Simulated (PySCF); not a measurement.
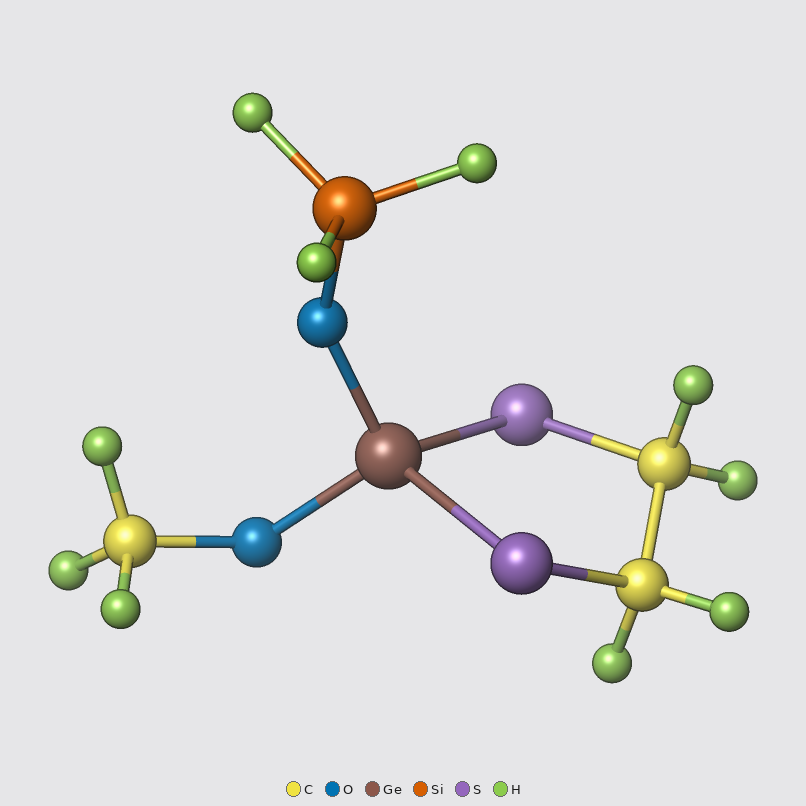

The picture shows a molecular structure as a ball-and-stick model. Every bond is drawn as one stick, whatever its order.

Computed geometry: GFN2-xTB optimisation. No frequency run is at hand to confirm it as a minimum.

Describe the molecule.

The molecule is C₃H₁₀GeO₂S₂Si. SMILES: `C[O][Ge]1([O][SiH3])[S]CC[S]1`. Among its groups: Si–H bond, Si–O bond. This geometry has C1 symmetry. Coordination: 3 C tetrahedral; 2 O bent; 1 Ge tetrahedral; 1 Si tetrahedral; 2 S bent.

The parts below concern this one geometry. Atoms keep their numbers from picture to picture.

### Shape

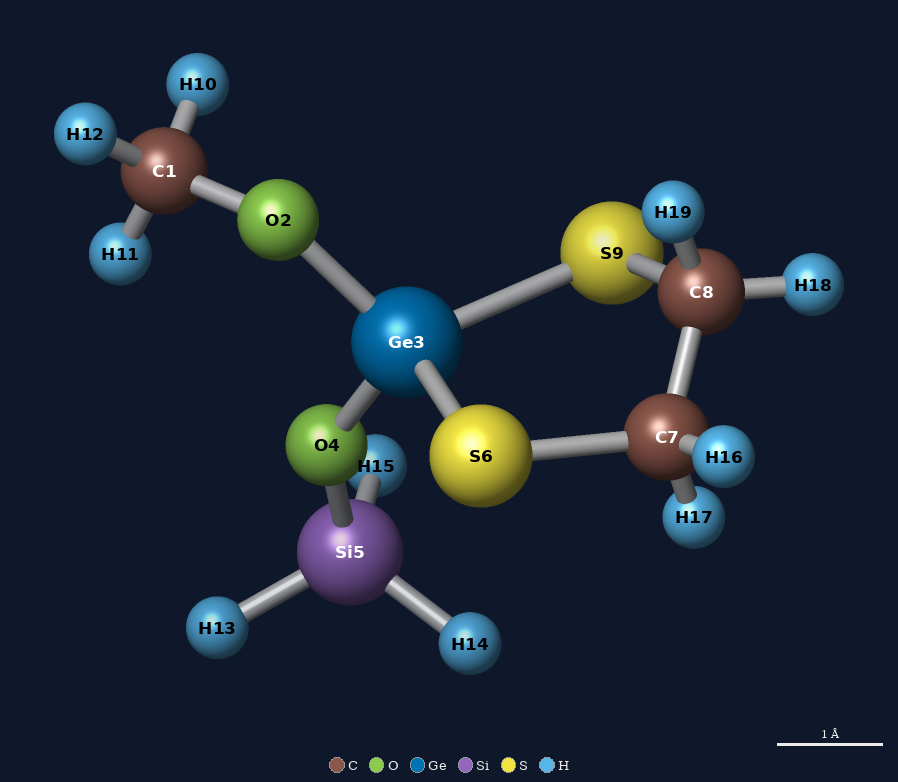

The atoms are numbered. No frequency run is at hand to confirm it as a minimum.

What are the angles C1–O2–Ge3, O2–C1–H11, O2–C1–H12, O2–Ge3–O4, O2–Ge3–S6, Ge3–S9–C8, O4–Ge3–S6, O4–Ge3–S9, O4–Si5–H13, O4–Si5–H15, S6–C7–H17, C8–C7–H17?

| angle | degrees |
| --- | --- |
| C1–O2–Ge3 | 127.0 |
| O2–C1–H11 | 111.6 |
| O2–C1–H12 | 106.4 |
| O2–Ge3–O4 | 105.0 |
| O2–Ge3–S6 | 108.7 |
| Ge3–S9–C8 | 92.9 |
| O4–Ge3–S6 | 115.7 |
| O4–Ge3–S9 | 111.7 |
| O4–Si5–H13 | 101.6 |
| O4–Si5–H15 | 106.8 |
| S6–C7–H17 | 108.6 |
| C8–C7–H17 | 111.1 |

### Ring current

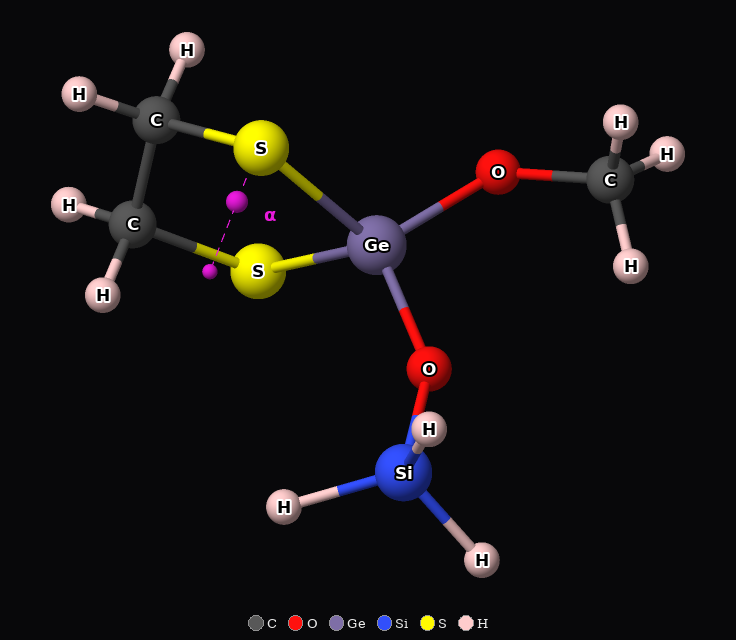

The small points mark where nucleus-independent chemical shifts (NICS) were computed: at the centre of each lettered ring and 1 Å above and below it. No frequency run is at hand to confirm it as a minimum. Method: GIAO PBE0/pcSseg-1 NMR shielding, non-relativistic, gas phase (PySCF 2.14.0).

Give NICS(0), NICS(1) and the out-of-plane component NICS(1)zz for each ring (means of the two sides).

```tsv
ring	members	NICS(0)	NICS(1)	NICS(1)zz
α	C2GeS2	−10.2	−5.5	−2.3
```

Values in ppm.

> What do the values say about the ring currents?

Ring α: weak, as in a non-aromatic ring. NICS is one index among several.

### NMR shielding

The questions are on isotropic NMR shieldings of the S atoms. No frequency run is at hand to confirm it as a minimum. Level of theory: GIAO PBE0/pcSseg-1 NMR shielding, non-relativistic, gas phase (PySCF 2.14.0).

Give the isotropic NMR shieldings of the S atoms atom by atom.

```
atom  σ (ppm)
  S6    579.6
  S9    574.1
```

### Electronic properties

No frequency run is at hand to confirm it as a minimum. Method: PBE0/pcSseg-1, gas phase (PySCF 2.14.0).

Computed properties:

- dipole moment: 1.42 D
- HOMO energy (Kohn–Sham orbital): −7.12 eV
- LUMO energy (Kohn–Sham orbital): −0.57 eV
- HOMO–LUMO gap: 6.54 eV

### Quadrupole coupling

No frequency run is at hand to confirm it as a minimum. Electric field gradients from the ground-state density, PBE0/pcSseg-1 (PySCF 2.14.0), non-relativistic apart from any core potentials.

Give the largest field-gradient component, the quadrupole coupling constant and the asymmetry for 17O at O2 (Q = −25.6 mb), 73Ge at Ge3 (Q = −196 mb), 17O at O4 (Q = −25.6 mb), 33S at S6 (Q = −67.81 mb), 33S at S9 (Q = −67.81 mb).

```csv
atom,V_zz (a.u.),e²qQ/h (MHz),η
O2,1.842,−11.08,0.54
Ge3,−0.556,25.6,0.05
O4,1.259,−7.58,0.18
S6,−2.504,39.9,0.59
S9,−2.457,39.1,0.60
```

The geometry is semi-empirical. Around Ge, Si such bond lengths and angles can be off by a tenth of an ångström or more and by several degrees, and values that hang on the shape move with them.

The PBE0/pcSseg-1 NMR shielding run behind this (19 atoms in its input) took 54 s of wall time on one thread (processor not recorded).
